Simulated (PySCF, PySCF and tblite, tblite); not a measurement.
# C₄H₅F₃O₄Si: conformers and averaged spectra, part 2 of 2

PySCF and tblite. Atoms count from 0. The steps go on from the part before.

### Step 3. Shieldings, conformer 1: PBE0/6-31G*

Job settings and geometry (Å):

```
{"job": {"xc": "PBE0", "basis": "6-31G*", "kind": "nmr", "pop": true}, "charge": 0, "multiplicity": 1}
O      2.019828    -1.571265    -0.987006
C      1.281362    -1.043792    -0.205955
O      1.637338    -0.452662     0.899626
Si     3.236313    -0.342289     1.414600
C     -0.246866    -1.002612    -0.390273
O     -1.013248    -1.830880     0.002813
O     -0.586941     0.101250    -1.073678
C     -1.967557     0.319984    -1.304266
C     -2.479295     1.406798    -0.356254
F     -1.902041     2.589587    -0.584852
F     -3.798826     1.581322    -0.504980
F     -2.259792     1.103660     0.923880
H      3.746749    -1.695587     1.589543
H      3.975459     0.403879     0.403827
H      2.976842     0.384736     2.646597
H     -2.533481    -0.601716    -1.118745
H     -2.092843     0.661616    -2.334517
```

Output:

```text
coarse grid: 16672 points
cycle   1  E = -1044.1088318272  dE =  2.385e+00  |g| = 1.509e+00  |ddm| = 4.258e+00
cycle   2  E = -1043.1421517619  dE =  9.667e-01  |g| = 2.766e+00  |ddm| = 2.737e+00
cycle   3  E = -1044.4900664249  dE = -1.348e+00  |g| = 4.526e-01  |ddm| = 2.009e+00
cycle   4  E = -1044.5265152241  dE = -3.645e-02  |g| = 1.368e-01  |ddm| = 4.081e-01
cycle   5  E = -1044.5297858746  dE = -3.271e-03  |g| = 2.720e-02  |ddm| = 9.839e-02
cycle   6  E = -1044.5299366494  dE = -1.508e-04  |g| = 9.152e-03  |ddm| = 2.674e-02
cycle   7  E = -1044.5299507235  dE = -1.407e-05  |g| = 3.062e-03  |ddm| = 7.267e-03
cycle   8  E = -1044.5299522406  dE = -1.517e-06  |g| = 1.217e-03  |ddm| = 2.717e-03
final grid: 163264 points
cycle   9  E = -1044.4637005964  dE = -1.151e-05  |g| = 1.480e-02  |ddm| = 2.419e-02
cycle  10  E = -1044.4636318959  dE =  6.870e-05  |g| = 2.446e-02  |ddm| = 2.383e-02
cycle  11  E = -1044.4637382789  dE = -1.064e-04  |g| = 3.189e-03  |ddm| = 1.572e-02
cycle  12  E = -1044.4637402029  dE = -1.924e-06  |g| = 2.650e-04  |ddm| = 2.259e-03
cycle  13  E = -1044.4637402126  dE = -9.693e-09  |g| = 1.521e-04  |ddm| = 3.090e-04
cycle  14  E = -1044.4637402174  dE = -4.865e-09  |g| = 3.426e-05  |ddm| = 1.352e-04
cycle  15  E = -1044.4637402176  dE = -1.505e-10  |g| = 1.717e-05  |ddm| = 3.101e-05
converged SCF energy = -1044.4637402176

GIAO shielding tensors (ppm)
atom      isotropic    diamagn.    paramagn.     s11        s22        s33       span
  0 O      -58.329     396.620    -454.949   -270.594   -197.325    292.933    563.527
  1 C       44.811     251.837    -207.026    -46.873     80.922    100.384    147.258
  2 O      171.630     397.273    -225.643     41.267    219.225    254.398    213.131
  3 Si     422.430     882.395    -459.965    399.223    400.937    467.130     67.907
  4 C       42.675     252.878    -210.203    -53.302     87.186     94.140    147.442
  5 O      -38.288     398.764    -437.052   -259.979   -184.783    329.899    589.878
  6 O      169.749     401.052    -231.302     12.206    238.543    258.498    246.293
  7 C      136.943     246.964    -110.021    107.234    139.218    164.376     57.142
  8 C       71.869     241.969    -170.100     67.858     71.629     76.119      8.260
  9 F      279.373     474.614    -195.241    203.277    279.744    355.098    151.822
 10 F      283.363     464.732    -181.369    205.406    288.146    356.536    151.130
 11 F      283.073     479.203    -196.130    211.511    284.436    353.273    141.762
 12 H       26.982      28.357      -1.375     23.589     25.428     31.930      8.341
 13 H       27.009      29.493      -2.485     23.628     25.693     31.704      8.076
 14 H       27.378      30.140      -2.762     23.752     26.455     31.928      8.176
 15 H       26.863      28.825      -1.963     23.143     28.263     29.181      6.038
 16 H       28.614      27.829       0.785     24.100     28.613     33.129      9.029
```

Wall time 53 s (1 thread of Intel Xeon Platinum 8259CL at 2.50GHz, shared host); peak memory 0.84 GiB.

This run: HOMO -8.14 eV, LUMO -0.38 eV; dipole 1.56 D.

### Step 4. Shieldings, conformer 2: PBE0/6-31G*

Job settings and geometry (Å):

```
{"job": {"xc": "PBE0", "basis": "6-31G*", "kind": "nmr", "pop": false}, "charge": 0, "multiplicity": 1}
O      1.175840    -1.240576    -0.974536
C      1.227658    -0.143223    -0.497587
O      2.319783     0.531595    -0.268716
Si     3.848601    -0.044912    -0.670245
C     -0.027357     0.659965    -0.108936
O     -0.284851     1.757806    -0.507782
O     -0.782173    -0.045722     0.744691
C     -2.013629     0.528878     1.140383
C     -3.162386    -0.102689     0.348706
F     -4.318704     0.514039     0.632425
F     -2.977224    -0.013400    -0.967609
F     -3.330291    -1.393561     0.641810
H      3.889142    -0.242791    -2.112449
H      4.602733     1.096791    -0.177939
H      4.070115    -1.281520     0.068881
H     -2.010176     1.608579     0.943009
H     -2.161912     0.319478     2.202239
```

Output:

```text
coarse grid: 16672 points
cycle   1  E = -1044.1087129137  dE =  2.390e+00  |g| = 1.510e+00  |ddm| = 4.266e+00
cycle   2  E = -1043.1643062781  dE =  9.444e-01  |g| = 2.744e+00  |ddm| = 2.757e+00
cycle   3  E = -1044.4963921168  dE = -1.332e+00  |g| = 4.233e-01  |ddm| = 2.002e+00
cycle   4  E = -1044.5277731655  dE = -3.138e-02  |g| = 1.366e-01  |ddm| = 3.860e-01
cycle   5  E = -1044.5310476017  dE = -3.274e-03  |g| = 2.575e-02  |ddm| = 9.919e-02
cycle   6  E = -1044.5311862457  dE = -1.386e-04  |g| = 8.254e-03  |ddm| = 2.580e-02
cycle   7  E = -1044.5311979365  dE = -1.169e-05  |g| = 2.479e-03  |ddm| = 6.212e-03
cycle   8  E = -1044.5311990133  dE = -1.077e-06  |g| = 6.144e-04  |ddm| = 2.035e-03
final grid: 163264 points
cycle   9  E = -1044.4647504295  dE = -1.244e-05  |g| = 1.422e-02  |ddm| = 2.332e-02
cycle  10  E = -1044.4646868043  dE =  6.363e-05  |g| = 2.353e-02  |ddm| = 2.330e-02
cycle  11  E = -1044.4647853890  dE = -9.858e-05  |g| = 3.026e-03  |ddm| = 1.529e-02
cycle  12  E = -1044.4647871098  dE = -1.721e-06  |g| = 2.524e-04  |ddm| = 2.132e-03
cycle  13  E = -1044.4647871186  dE = -8.777e-09  |g| = 1.451e-04  |ddm| = 2.940e-04
cycle  14  E = -1044.4647871230  dE = -4.434e-09  |g| = 2.925e-05  |ddm| = 1.239e-04
cycle  15  E = -1044.4647871231  dE = -1.100e-10  |g| = 1.263e-05  |ddm| = 2.525e-05
converged SCF energy = -1044.4647871231

GIAO shielding tensors (ppm)
atom      isotropic    diamagn.    paramagn.     s11        s22        s33       span
  0 O      -64.750     399.436    -464.186   -280.629   -212.501    298.880    579.509
  1 C       45.451     253.882    -208.431    -45.257     81.437    100.173    145.430
  2 O      171.590     393.783    -222.193     38.119    221.210    255.441    217.321
  3 Si     422.145     881.614    -459.469    398.041    400.613    467.782     69.741
  4 C       43.150     252.926    -209.776    -52.364     82.282     99.532    151.897
  5 O      -44.700     399.580    -444.280   -270.111   -198.321    334.331    604.442
  6 O      167.173     400.874    -233.701      7.231    235.345    258.944    251.713
  7 C      135.917     246.951    -111.034    107.155    136.853    163.743     56.588
  8 C       72.018     243.689    -171.671     67.951     71.698     76.406      8.455
  9 F      282.767     464.550    -181.783    204.468    286.542    357.291    152.823
 10 F      283.427     477.828    -194.401    212.824    285.690    351.768    138.945
 11 F      278.917     473.272    -194.354    203.621    278.582    354.549    150.928
 12 H       26.998      28.494      -1.496     23.714     25.480     31.801      8.087
 13 H       27.375      28.934      -1.559     23.770     26.239     32.116      8.346
 14 H       27.000      29.012      -2.011     23.573     25.741     31.687      8.114
 15 H       26.919      29.366      -2.447     23.133     28.482     29.142      6.010
 16 H       28.582      28.535       0.047     24.240     28.671     32.836      8.596
```

Run time: 48 s. Hardware: 1 thread of Intel Xeon Platinum 8259CL at 2.50GHz, shared host; peak memory 0.85 GiB.

In short: HOMO -8.11 eV, LUMO -1.20 eV; dipole 3.22 D.

### Step 5. The ensemble: properties at PBE0/6-31G*

Job settings and geometry (Å):

```
{"job": {"study": "conf", "smiles": "O=C(O[SiH3])C(=O)OCC(F)(F)F", "search": {"seed": 6622, "n_embed": 200, "ff_keep": 26, "window": 3.0, "nmax": 10, "temps": [220, 260, 298.15, 340, 380], "t_ref": 298.15, "order": 0.0005}, "level": {"nmr": {"xc": "PBE0", "basis": "6-31G*"}}, "kind": "conf"}, "charge": 0, "multiplicity": 1}
O      1.175840    -1.240576    -0.974536
C      1.227658    -0.143223    -0.497587
O      2.319783     0.531595    -0.268716
Si     3.848601    -0.044912    -0.670245
C     -0.027357     0.659965    -0.108936
O     -0.284851     1.757806    -0.507782
O     -0.782173    -0.045722     0.744691
C     -2.013629     0.528878     1.140383
C     -3.162386    -0.102689     0.348706
F     -4.318704     0.514039     0.632425
F     -2.977224    -0.013400    -0.967609
F     -3.330291    -1.393561     0.641810
H      3.889142    -0.242791    -2.112449
H      4.602733     1.096791    -0.177939
H      4.070115    -1.281520     0.068881
H     -2.010176     1.608579     0.943009
H     -2.161912     0.319478     2.202239
```

Output:

```text
conformer  sym    E(xTB)   E(DFT)   G(298.15 K)  weight  dipole/D
    1     C1      0.000    0.632    0.621   0.2595    1.563
    2     C1      0.520    0.000    0.000   0.7405    3.220

mean shielding (ppm) by class
class atoms           220 K      260 K   298.15 K      340 K      380 K
  0 O  0            -63.493    -63.263    -63.084    -62.923    -62.796
  1 C  1             45.326     45.303     45.285     45.269     45.256
  2 O  2            171.598    171.599      171.6    171.601    171.602
  3 Si 3            422.201    422.211    422.219    422.226    422.232
  4 C  4             43.057      43.04     43.027     43.015     43.005
  5 O  5            -43.445    -43.215    -43.036    -42.875    -42.749
  6 O  6            167.678     167.77    167.842    167.906    167.957
  7 C  7            136.118    136.155    136.183    136.209    136.229
  8 C  8             71.989     71.984      71.98     71.976     71.973
  9 F  9,10,11      281.749    281.758    281.764     281.77    281.775
 10 H  12,13,14      27.124     27.124     27.124     27.124     27.124
 11 H  15,16         27.748     27.748     27.747     27.747     27.747
```

Run time: 2 min. Hardware: 1 thread of Intel Xeon Platinum 8259CL at 2.50GHz, shared host. This counts the runs that the step sums up.

The search (ETKDG and KDG, MMFF94s, GFN2-xTB) embedded 200 structures, kept 4 distinct ones after the force field and 2 after xTB; 2 were carried on (window 3.0 kcal/mol at the search's own energies). Energies: PBE0/6-31G* with D3(BJ).

The conformers at 298 K:

```csv
no.,group,mirror pair,ΔE xTB,ΔE DFT,ΔG,weight (%),μ (D),O0–C1–O2–Si3 (°),O2–C1–C4–O6 (°),O5–C4–O6–C7 (°),C4–O6–C7–C8 (°),"A, B, C (GHz)"
1,C1,yes,0.00,0.63,0.62,25.9,1.56,0,90,2,104,"1.61, 0.38, 0.35"
2,C1,yes,0.52,0.00,0.00,74.1,3.22,2,-125,4,101,"2.47, 0.32, 0.31"
```

Energies in kcal/mol. ΔG holds xTB vibrations and rotation, symmetry numbers and mirror pairs.

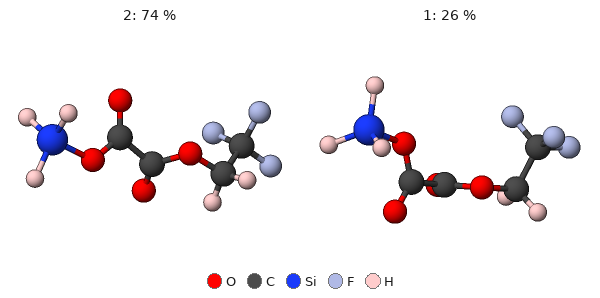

The conformers with their weights.

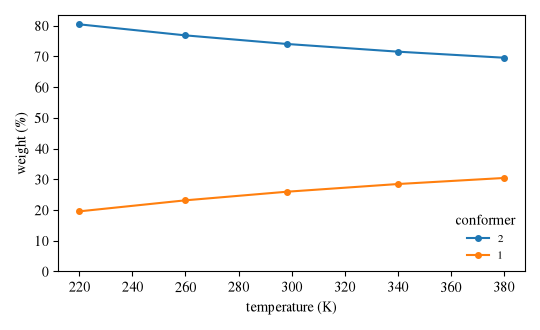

Weights against temperature.

How the weights hang on the way they are made:

```
                                  scheme    2   1  mean μ (D)
                         DFT free energy   74  26        2.79
            DFT energy, symmetry counted   74  26        2.80
                        DFT energy alone   74  26        2.80
            xTB energy, symmetry counted   29  71        2.05
                         xTB free energy   29  71        2.04
                   lowest conformer only  100   0        3.22
                           equal weights   50  50        2.39
conformers found from three starts alone  100   0        3.22
```

Shifts against references run at the same level (1H TMS 32.41, 29Si TMS 415.5, 19F CFCl3 192.5, 17O H2O 326.0, 13C TMS 196.4 ppm of shielding), by class of atoms, at 298 K:

```
        atoms                         environment  no. 2  no. 1  average
           C4               ester carbonyl carbon  153.2  153.7    153.4
           C1                     carbonyl carbon  150.9  151.6    151.1
           C8                          CF3 carbon  124.4  124.5    124.4
           C7                 sp3 CH2 bonded to O   60.5   59.4     60.2
H12, H13, H14   hydrogen on a silicon bonded to O   5.29   5.29     5.29
     H15, H16  hydrogen on an sp3 CH2 bonded to O   4.66   4.67     4.66
           O0                     carbonyl oxygen  390.7  384.3    389.0
           O5               ester carbonyl oxygen  370.7  364.2    369.0
           O6                 ester alkoxy oxygen  158.8  156.2    158.1
           O2              oxygen bonded to C, Si  154.4  154.3    154.4
          Si3            silicon bonded to O, 3 H   -6.7   -6.9     -6.7
 F9, F10, F11             fluorine of a CF3 group  -89.2  -89.4    -89.2
```

### Step 6. What came out

The summary covers parts 1 to 2.

| quantity | value |
| --- | --- |
| conformers | 2; the first in weight is no. 2 (C1), 74 % at 298 K |
| root-mean-square dipole | 2.88 D |
| averaged 13C shifts (PBE0/6-31G*) | 153.4, 151.1, 124.4, 60.2 ppm |
| averaged 1H shifts (PBE0/6-31G*) | 5.29, 4.66 ppm |
| averaged 19F shifts (PBE0/6-31G*) | -89.2 ppm |

**Reading.** Conformer 2 leads with 74 % at 298 K, and its share goes from 80 % at 220 K to 70 % at 380 K. xTB puts no. 1 lowest, DFT no. 2. Among conformers over 5 %, C7 differs by 1.0 ppm, while the average moves by 0.1 ppm from 220 to 380 K.
